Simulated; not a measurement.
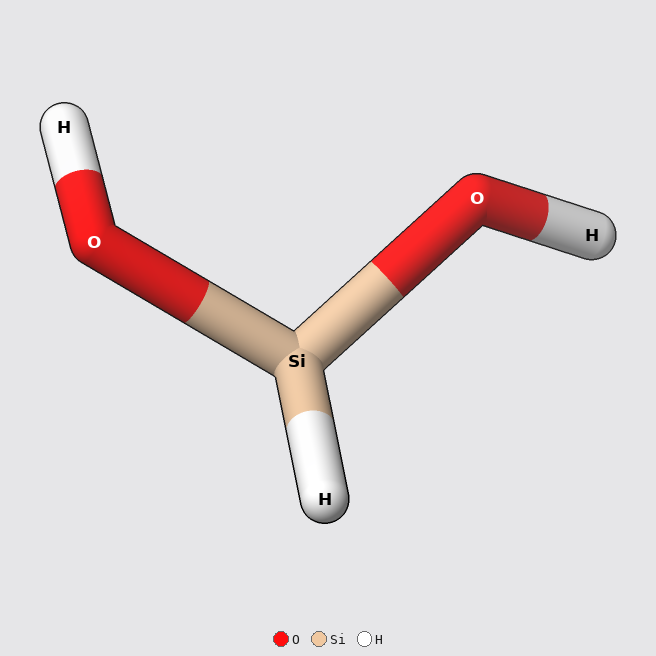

State: neutral, doublet. The computed structure is the end point of a PBE0-D4/def2-TZVP optimisation. No frequency run is at hand to confirm it as a minimum. Properties computed with UHF-CCSD(T), frozen core/def2-TZVPP.

Predict the main results.

The species is H3O2Si (`O[SiH]O`).
- ⟨S²⟩ of the determinant: 0.755
- T1 diagnostic: 0.015

Timing: the CCSD(T)/def2-TZVPP run behind this (6 atoms in its input) took 39 s of wall time on 2 threads of Intel Xeon Platinum 8375C. The host was shared, and the program was a development build.
